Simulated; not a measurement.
**Geometry relaxation of Si62P (part 3 of 3)**

The same run, continued: Si62P (defect cell, 63 atoms in the cell); DFT PBE-D3(BJ), scalar-relativistic, plane waves, PAW, PAW set soft_1, spin-polarised; cutoff 420 eV, 1×1×1 k-mesh, Fermi–Dirac smearing of 0.02 eV, collinear spins. It belongs to a series of runs on one base structure; here: end point A relaxed.

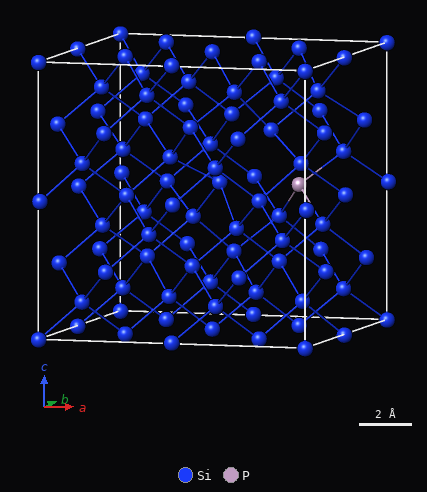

The geometry at step 7 of the log (ball-and-stick view of the cell of the calculation, seen slightly off an axis).

### Log, continued
```
--- Relaxed structure (12 steps of the walk, 10 accepted, 0 SCFs on fresh bases) ---
  F+E_penalty+E_count = -40187.05512959 eV   max|allowed force component| = 1.087e-2 eV/Å
  atoms:
    - { symbol: Si, position: [0.5001975229553517, -0.0015851025456726725, 0.002866852732761405] }
    - { symbol: Si, position: [0.6246134691454246, 0.1286791816509144, 0.12558304206491078] }
    - { symbol: Si, position: [0.7497067965318953, 0.2520372879018755, -0.0012802045721237911] }
    - { symbol: Si, position: [0.8737509316226791, 0.37802379113075074, 0.1254383353560053] }
[...]
    - { symbol: Si, position: [0.7521029688163698, 0.0008742953356353102, 0.2457557966268971] }
    - { symbol: Si, position: [0.8781350105490848, 0.12341051292493671, 0.371687090606782] }
    - { symbol: Si, position: [0.00045855068646979486, 0.00019984759191927096, -0.0016543119239401862] }
    - { symbol: Si, position: [0.1249218127664805, 0.1254158620007552, 0.12490072504658035] }
    - { symbol: Si, position: [0.24881741281483247, 0.2505287505564958, 0.0010062380030032786] }
    - { symbol: Si, position: [0.3742533939301744, 0.37574324336204307, 0.12744584043099205] }
    - { symbol: Si, position: [0.4989148482796991, 0.49892555651799697, 0.0010430312621312104] }
    - { symbol: Si, position: [0.624683964372277, 0.6249042234267538, 0.12449900384256311] }
    - { symbol: Si, position: [0.7486956304722361, 0.7485786351354438, -0.003224990227794195] }
    - { symbol: Si, position: [0.8757328603404859, 0.8742657949626526, 0.12109572054965818] }
    - { symbol: Si, position: [0.2514722300216728, 0.0001877395886194174, 0.24938192724111166] }
    - { symbol: Si, position: [0.37629328077589497, 0.12416766999295521, 0.37623447289405754] }
    - { symbol: Si, position: [0.4996008411661401, 0.2528993228065938, 0.25396547008251197] }
    - { symbol: Si, position: [0.6269671658526224, 0.37809820398322747, 0.381083414529129] }
    - { symbol: Si, position: [0.7489553272196698, 0.5033970441908131, 0.25299483918973065] }
    - { symbol: Si, position: [0.8726720532644447, 0.6331844550691355, 0.3771425038375457] }
    - { symbol: Si, position: [0.5033076171204767, -0.0019258522787172219, 0.5005260371286716] }
    - { symbol: Si, position: [0.6248203249831089, 0.12563925336275375, 0.6249817536655251] }
    - { symbol: Si, position: [0.7524467100187943, 0.24647260251832773, 0.4974046945683192] }
    - { symbol: Si, position: [0.8688297216608782, 0.3780528812388967, 0.6228236843962602] }
    - { symbol: Si, position: [0.7492826015082609, -0.001906790073400133, 0.7464898462419418] }
    - { symbol: Si, position: [0.8735387001068756, 0.12417458807134046, 0.8735389904370561] }
    - { symbol: Si, position: [-0.005847589982783258, 0.5020583731162565, -0.00425391352578801] }
    - { symbol: Si, position: [0.12433355326044689, 0.6261310442787988, 0.125491762868828] }
    - { symbol: Si, position: [0.24922167641452733, 0.7500138327612965, 0.0006720748816008387] }
    - { symbol: Si, position: [0.376976117460233, 0.8723322787804111, 0.12809501608593768] }
    - { symbol: Si, position: [0.0007210406101549278, 0.25207444481180874, 0.24908983427770934] }
    - { symbol: Si, position: [0.12439928539765291, 0.37798500685697806, 0.37605191977687513] }
    - { symbol: Si, position: [0.2540652765974121, 0.5020267691044101, 0.2556633651423483] }
    - { symbol: Si, position: [0.38827092006162484, 0.6222751552479349, 0.389315192408089] }
    - { symbol: Si, position: [0.5040855725261242, 0.7478594364066805, 0.25549012731901466] }
    - { symbol: Si, position: [0.6334196793692703, 0.8756483424886353, 0.3753642831584427] }
    - { symbol: Si, position: [0.004181384740711963, 0.000957204545362673, 0.4977439537065447] }
    - { symbol: Si, position: [0.12437466606706273, 0.12881164805642992, 0.6251750462638156] }
    - { symbol: Si, position: [0.2513150471516157, 0.2521790828765474, 0.5001423954151101] }
    - { symbol: Si, position: [0.37772343367729266, 0.37454886315865016, 0.6291622883539271] }
    - { symbol: Si, position: [0.5208393671146324, 0.5016571109528931, 0.5274087267681171] }
    - { symbol: P, position: [0.7482924791607625, 0.7510696070962851, 0.501655616934389] }
    - { symbol: Si, position: [0.8745529507875441, 0.8757588983889963, 0.6164228015205252] }
    - { symbol: Si, position: [0.24689903710231717, -0.001509014086444856, 0.749756861626512] }
    - { symbol: Si, position: [0.3713764095631729, 0.11991802982540778, 0.8785001177914326] }
    - { symbol: Si, position: [0.4960190788965363, 0.24366926722380625, 0.7538565598285971] }
    - { symbol: Si, position: [0.6207307375504294, 0.3743620714937714, 0.8722583622744394] }
    - { symbol: Si, position: [0.7224313970597321, 0.5013747815659703, 0.7290761118588691] }
    - { symbol: Si, position: [0.8604714112919868, 0.622237589200256, 0.8615084509118054] }
    - { symbol: Si, position: [6.291669631919702e-5, 0.7519527882506455, 0.24974663869663924] }
    - { symbol: Si, position: [0.12870268195162324, 0.8742459789567502, 0.3740782873302274] }
    - { symbol: Si, position: [-0.0031161544100462833, 0.5034067387926702, 0.5008643862518228] }
    - { symbol: Si, position: [0.1253006317855, 0.6249658516535134, 0.6250829423396786] }
    - { symbol: Si, position: [0.25306037331827197, 0.7486395251721424, 0.5011484293635067] }
    - { symbol: Si, position: [0.37655259727242557, 0.874857915871649, 0.6258914365316944] }
    - { symbol: Si, position: [-0.004111747908564827, 0.2528647524106719, 0.7502506711055928] }
    - { symbol: Si, position: [0.12235643676672261, 0.37575104242663276, 0.8755622704243126] }
    - { symbol: Si, position: [0.24870490228629194, 0.4989527323346867, 0.7508870695658076] }
    - { symbol: Si, position: [0.3735633855117926, 0.6234730644196916, 0.8761863668973853] }
    - { symbol: Si, position: [0.49696844924975025, 0.7482251109685727, 0.7526671218403204] }
    - { symbol: Si, position: [0.6239644386538102, 0.8747100248323268, 0.8731259014646915] }
    - { symbol: Si, position: [-0.005652358681524234, 0.7478291859094816, 0.7457280377366672] }
    - { symbol: Si, position: [0.12173376864687023, 0.8722688654263804, 0.8728865807942274] }
```

### Trajectory as extended XYZ (Å, eV, eV/Å), 3 of the 12 frames kept, from step=1 to step=12
```
63
Lattice="10.8600 0.0000 0.0000 0.0000 10.8600 0.0000 0.0000 0.0000 10.8600" Properties=species:S:1:pos:R:3:forces:R:3 step=1 energy=-40185.34049
Si    5.3971    0.0224    0.0343   -0.0405  -0.5817  -0.3186
Si    6.7653    1.3486    1.3556    0.7107   0.2946  -0.1372
Si    8.2138    2.7159    0.0129   -1.5990   0.0529   0.1139
Si    9.4326    4.1079    1.3226    0.5994   0.0967   0.9426
Si    8.1561    0.0193    2.6990   -1.0876  -0.3108   0.2281
Si    9.4868    1.2679    4.0451    0.5433   1.5234   0.2501
Si   -0.0323   -0.0674   -0.0113    0.5056   0.9456   0.1283
Si    1.3660    1.3652    1.3286   -0.3164  -0.0889  -0.0643
Si    2.7424    2.6797   -0.0408   -0.2420   0.2287   0.7009
Si    4.0242    4.0989    1.3444    0.8922  -0.2366  -0.1191
Si    5.4982    5.4834    0.0298   -1.1281  -0.6790  -0.6255
Si    6.8215    6.7516    1.3353    0.1820   1.1947   0.5366
Si    8.1471    8.1671   -0.0506    0.3692  -0.6807   0.8336
Si    9.4610    9.5655    1.3640    0.3341  -1.1781  -0.1423
Si    2.7254    0.0398    2.6976   -0.1170  -0.6796   0.1482
Si    4.0326    1.3649    4.1224    0.5014   0.2978  -0.7823
Si    5.4587    2.7079    2.6972   -1.1523   0.0991   0.2363
Si    6.7423    4.1021    4.0613    0.7038  -0.4599   0.3472
Si    8.1020    5.4287    2.7446    0.1806   0.0839  -0.2425
Si    9.4780    6.7818    4.0556    0.3159   0.6937   0.3430
Si    5.3958   -0.0118    5.3997    0.0535   0.4118   1.1961
Si    6.7903    1.3583    6.8362   -0.4050  -0.0292  -0.3862
Si    8.1408    2.7172    5.4307   -0.1231  -0.4364  -0.3016
Si    9.5115    4.0072    6.8111   -0.2996   1.0424  -0.4939
Si    8.0910   -0.0348    8.2025    0.6346   0.2178  -0.2193
Si    9.4922    1.3857    9.5936    0.5610  -0.7250  -1.3993
Si    0.0247    5.3872    0.0677   -0.1864  -0.0968  -0.9496
Si    1.3222    6.7803    1.3468    0.6475   0.4880   0.1760
Si    2.7146    8.1725    0.0004   -0.8598  -0.3597  -0.5000
Si    4.0631    9.4282    1.3416   -0.1320   1.4542   0.2024
Si    0.0007    2.7750    2.6727   -0.1949  -0.5182   0.4582
Si    1.3714    4.1192    4.1202   -0.0512  -0.6102  -0.6191
Si    2.7041    5.4185    2.7178   -0.0371   0.3058   0.1793
Si    4.0671    6.8125    4.0834    0.4568  -0.0817  -0.1476
Si    5.4192    8.1732    2.6781    0.5927  -0.7886   0.5342
Si    6.7457    9.5416    4.0986    1.1470  -0.7006  -0.4921
Si    0.0073    0.0258    5.4518    0.0381  -0.6699  -0.4228
Si    1.3857    1.3492    6.7532   -0.5229   0.1308   0.7225
Si    2.6875    2.7094    5.4654    0.4579   0.5306  -0.1670
Si    4.0922    4.0626    6.8429   -0.1248   0.6942  -0.5914
Si    5.4658    5.4335    5.4015   -0.7703   0.0672   0.8088
P     8.1089    8.0985    5.4514   -0.0676   0.2157  -0.0155
Si    9.5153    9.4907    6.7643   -0.8602   0.2519  -0.3479
Si    2.6951   -0.0304    8.1225    0.5094   1.3032   0.1769
Si    4.0901    1.4039    9.5067   -0.1476  -1.1022  -0.3374
Si    5.4085    2.7413    8.1936    0.8020  -0.0979  -0.2257
Si    6.8272    4.1056    9.5021   -0.2528  -0.2905   0.3561
Si    8.1443    5.4057    8.1642    0.1393  -0.0494  -0.5336
Si    9.4997    6.7390    9.5078    0.3328   0.5170  -0.2010
Si    0.0302    8.1662    2.6981   -0.7878  -0.1153   0.0616
Si    1.3764    9.4787    4.0799   -0.0552   0.6114  -0.0483
Si    0.0221    5.4208    5.4376   -0.8413   0.2566   0.3529
Si    1.3643    6.8027    6.7545   -0.2893  -0.3764   0.7437
Si    2.6872    8.1042    5.4372    0.5747   0.6732  -0.0350
Si    4.0450    9.5210    6.8287    0.1867  -0.4428  -0.9733
Si   -0.0014    2.7342    8.1318    0.3814  -0.8629   0.6842
Si    1.4006    4.0244    9.5255   -0.4413   0.6995  -0.3645
Si    2.7290    5.4714    8.1804   -0.2926  -0.3596  -0.2167
Si    4.0560    6.8298    9.5137    0.7415  -0.0766  -0.0186
Si    5.4026    8.1696    8.1123    0.0945  -0.4239   0.4160
Si    6.7738    9.4564    9.5407   -0.6086   0.4825  -0.5364
Si   -0.0186    8.1685    8.1098    0.1787  -0.7157   0.2354
Si    1.3540    9.5700    9.4234   -0.3340  -1.0402   0.8626
63
Lattice="10.8600 0.0000 0.0000 0.0000 10.8600 0.0000 0.0000 0.0000 10.8600" Properties=species:S:1:pos:R:3:forces:R:3 step=7 energy=-40187.03296 accepted=F
Si    5.4341   -0.0204    0.0277   -0.0336   0.0220   0.0094
Si    6.7879    1.3994    1.3578   -0.0337  -0.0228   0.0048
Si    8.1484    2.7431   -0.0114   -0.0272   0.0382  -0.0351
Si    9.4932    4.1127    1.3659    0.0261  -0.0203  -0.0068
Si    8.1675    0.0054    2.6598    0.0445   0.0093   0.0336
Si    9.5303    1.3372    4.0333    0.0464   0.0182  -0.0152
Si    0.0063    0.0036   -0.0225    0.0065   0.0298   0.0172
Si    1.3594    1.3627    1.3583   -0.0286  -0.0075  -0.0032
Si    2.6975    2.7289    0.0147   -0.0012   0.0104  -0.0042
Si    4.0682    4.0859    1.3857   -0.0024  -0.0230  -0.0094
Si    5.4190    5.4262    0.0107   -0.0156  -0.0168   0.0083
Si    6.7849    6.7917    1.3559   -0.0195  -0.0092  -0.0143
Si    8.1247    8.1307   -0.0415    0.0034   0.0299  -0.0052
Si    9.5130    9.4945    1.3068    0.0036  -0.0359  -0.0188
Si    2.7319   -0.0007    2.7111   -0.0095   0.0191  -0.0106
Si    4.0860    1.3465    4.0911    0.0212  -0.0112  -0.0203
Si    5.4241    2.7400    2.7556   -0.0084   0.0444   0.0171
Si    6.8093    4.1051    4.1353   -0.0040  -0.0165   0.0409
Si    8.1339    5.4698    2.7501   -0.0152   0.0104  -0.0164
Si    9.4677    6.8911    4.0958    0.0339  -0.1258   0.0598
Si    5.4726   -0.0250    5.4336   -0.0004   0.0584  -0.0002
Si    6.7846    1.3684    6.7864   -0.0103  -0.0119  -0.0023
Si    8.1724    2.6788    5.4008    0.0119  -0.0042  -0.0254
Si    9.4381    4.1118    6.7576    0.0057  -0.0592   0.0053
Si    8.1353   -0.0239    8.0969    0.0215   0.0255   0.0301
Si    9.4797    1.3453    9.4850    0.0256  -0.0020  -0.0162
Si   -0.0742    5.4578   -0.0585    0.0163   0.0202  -0.0008
Si    1.3524    6.8010    1.3602   -0.0163  -0.1079   0.0129
Si    2.7077    8.1501    0.0175   -0.0174   0.0660  -0.0310
Si    4.1015    9.4737    1.3998    0.0132  -0.0065  -0.0051
Si    0.0082    2.7367    2.7084    0.0009   0.0150  -0.0021
Si    1.3540    4.1051    4.0892    0.0016  -0.0268  -0.0270
Si    2.7658    5.4521    2.7856    0.0033   0.0230   0.0074
Si    4.2354    6.7466    4.2577   -0.0118   0.0413  -0.0760
Si    5.4754    8.1173    2.7881    0.0237  -0.0008   0.0165
Si    6.8949    9.5057    4.0803   -0.1076  -0.0533   0.0243
Si    0.0573    0.0163    5.3940   -0.0167  -0.0099  -0.0394
Si    1.3565    1.4036    6.7844   -0.0049  -0.0155   0.0152
Si    2.7431    2.7472    5.4392   -0.0148   0.0396  -0.0066
Si    4.1161    4.0763    6.8464   -0.0045  -0.0510  -0.0240
Si    5.7095    5.4534    5.7782   -0.1450  -0.0182  -0.1217
P     8.1215    8.1494    5.4751    0.0398   0.0960  -0.1292
Si    9.5091    9.5209    6.6815   -0.0225  -0.0413   0.0950
Si    2.6735   -0.0194    8.1415   -0.0058   0.0365   0.0539
Si    4.0203    1.2980    9.5484    0.0154  -0.0060  -0.0100
Si    5.3806    2.6359    8.1958   -0.0075   0.0101   0.0185
Si    6.7356    4.0652    9.4710   -0.0041  -0.0537   0.0275
Si    7.8109    5.4381    7.8847    0.0939   0.0059   0.0763
Si    9.3158    6.7550    9.3323    0.0915   0.0233   0.0526
Si   -0.0025    8.1581    2.7031   -0.0216   0.1079   0.0272
Si    1.3983    9.4826    4.0547    0.0230   0.0050   0.0049
Si   -0.0341    5.4748    5.4330   -0.0076   0.0135  -0.0131
Si    1.3620    6.7884    6.7871   -0.0057   0.0062   0.0080
Si    2.7550    8.1306    5.4462   -0.0131   0.0192   0.0030
Si    4.0884    9.5117    6.8004    0.0354  -0.1107  -0.0213
Si   -0.0499    2.7386    8.1420   -0.0217   0.0550   0.0008
Si    1.3188    4.0796    9.5022    0.0096  -0.0393   0.0307
Si    2.6960    5.4166    8.1562   -0.0135   0.0134   0.0029
Si    4.0424    6.7717    9.5207    0.0554  -0.0264  -0.0067
Si    5.3887    8.1041    8.1611    0.0204   0.1206   0.0357
Si    6.7705    9.4968    9.4702   -0.0324  -0.0894  -0.0338
Si   -0.0688    8.1190    8.0919   -0.0003   0.0095   0.0261
Si    1.3167    9.4667    9.4799    0.0104  -0.0197  -0.0146
63
Lattice="10.8600 0.0000 0.0000 0.0000 10.8600 0.0000 0.0000 0.0000 10.8600" Properties=species:S:1:pos:R:3:forces:R:3 step=12 energy=-40187.05513
Si    5.4321   -0.0172    0.0311   -0.0089   0.0006  -0.0007
Si    6.7833    1.3975    1.3638    0.0034   0.0034  -0.0006
Si    8.1418    2.7371   -0.0139   -0.0013   0.0030  -0.0007
Si    9.4889    4.1053    1.3623    0.0039  -0.0034   0.0007
Si    8.1678    0.0095    2.6689    0.0002   0.0003   0.0007
Si    9.5365    1.3402    4.0365    0.0031   0.0043   0.0005
Si    0.0050    0.0022   -0.0180   -0.0027  -0.0012   0.0001
Si    1.3567    1.3620    1.3564    0.0009   0.0014   0.0001
Si    2.7022    2.7207    0.0109   -0.0009   0.0013   0.0013
Si    4.0644    4.0806    1.3841    0.0011  -0.0015   0.0003
Si    5.4182    5.4183    0.0113    0.0004   0.0007   0.0001
Si    6.7841    6.7865    1.3521   -0.0017   0.0057   0.0024
Si    8.1308    8.1296   -0.0350   -0.0021   0.0013  -0.0024
Si    9.5105    9.4945    1.3151    0.0007  -0.0057  -0.0004
Si    2.7310    0.0020    2.7083   -0.0030   0.0006  -0.0009
Si    4.0865    1.3485    4.0859    0.0012   0.0035   0.0010
Si    5.4257    2.7465    2.7581   -0.0021   0.0015  -0.0019
Si    6.8089    4.1061    4.1386   -0.0041  -0.0016  -0.0001
Si    8.1337    5.4669    2.7475    0.0001  -0.0016  -0.0014
Si    9.4772    6.8764    4.0958    0.0016   0.0029   0.0030
Si    5.4659   -0.0209    5.4357   -0.0025   0.0023  -0.0024
Si    6.7855    1.3644    6.7873    0.0002  -0.0001   0.0001
Si    8.1716    2.6767    5.4018   -0.0018   0.0025  -0.0017
Si    9.4355    4.1057    6.7639   -0.0001  -0.0012   0.0096
Si    8.1372   -0.0207    8.1069    0.0026   0.0007   0.0029
Si    9.4866    1.3485    9.4866    0.0044   0.0003   0.0008
Si   -0.0635    5.4524   -0.0462   -0.0007   0.0033   0.0004
Si    1.3503    6.7998    1.3628    0.0008  -0.0072   0.0004
Si    2.7065    8.1451    0.0073   -0.0030   0.0062  -0.0002
Si    4.0940    9.4735    1.3911    0.0028  -0.0033  -0.0016
Si    0.0078    2.7375    2.7051   -0.0013   0.0021   0.0002
Si    1.3510    4.1049    4.0839    0.0024  -0.0029   0.0011
Si    2.7591    5.4520    2.7765   -0.0009   0.0052  -0.0002
Si    4.2166    6.7579    4.2280    0.0045  -0.0086   0.0012
Si    5.4744    8.1218    2.7746   -0.0017  -0.0033  -0.0014
Si    6.8789    9.5095    4.0765    0.0044  -0.0025   0.0031
Si    0.0454    0.0104    5.4055   -0.0031   0.0022  -0.0042
Si    1.3507    1.3989    6.7894    0.0000   0.0000   0.0029
Si    2.7293    2.7387    5.4315   -0.0039   0.0009   0.0007
Si    4.1021    4.0676    6.8327    0.0010  -0.0024  -0.0053
Si    5.6563    5.4480    5.7277   -0.0037  -0.0016   0.0053
P     8.1265    8.1566    5.4480    0.0018  -0.0005  -0.0032
Si    9.4976    9.5107    6.6944   -0.0013  -0.0054  -0.0028
Si    2.6813   -0.0164    8.1424   -0.0004   0.0010   0.0023
Si    4.0331    1.3023    9.5405    0.0013   0.0015  -0.0011
Si    5.3868    2.6462    8.1869   -0.0024   0.0033  -0.0024
Si    6.7411    4.0656    9.4727    0.0033   0.0006  -0.0018
Si    7.8456    5.4449    7.9178    0.0022   0.0067   0.0014
Si    9.3447    6.7575    9.3560    0.0001  -0.0109  -0.0044
Si    0.0007    8.1662    2.7122   -0.0010   0.0073  -0.0017
Si    1.3977    9.4943    4.0625    0.0027  -0.0043   0.0006
Si   -0.0338    5.4670    5.4394   -0.0033  -0.0023  -0.0066
Si    1.3608    6.7871    6.7884    0.0024   0.0017   0.0054
Si    2.7482    8.1302    5.4425   -0.0004   0.0005  -0.0023
Si    4.0894    9.5010    6.7972    0.0020  -0.0064  -0.0014
Si   -0.0447    2.7461    8.1477   -0.0008   0.0031  -0.0024
Si    1.3288    4.0807    9.5086    0.0011  -0.0031   0.0016
Si    2.7009    5.4186    8.1546    0.0000   0.0001  -0.0022
Si    4.0569    6.7709    9.5154    0.0037  -0.0009   0.0010
Si    5.3971    8.1257    8.1740    0.0015   0.0074   0.0045
Si    6.7763    9.4994    9.4821   -0.0010  -0.0073   0.0007
Si   -0.0614    8.1214    8.0986   -0.0035   0.0016   0.0026
Si    1.3220    9.4728    9.4795    0.0014  -0.0019  -0.0003
```

### Results in brief

```tsv
quantity	value
outcome	converged
electrons treated	253
free energy	−40187.0551 eV
Fermi energy	6.613 eV
net moment of the cell	1.00 μB
integrated absolute moment	1.21 μB
final volume	1280.82 Å³
largest force (length of the vector) at the end	0.012 eV/Å
hardware	4 threads of AMD EPYC (Zen 3), 24 GiB of memory available, shared host
wall time	2.1 min (CPU time 8.1 min)
peak memory	1.7 GiB
```

The k-point mesh may be coarse for a cell of this size, so the results may not be converged.
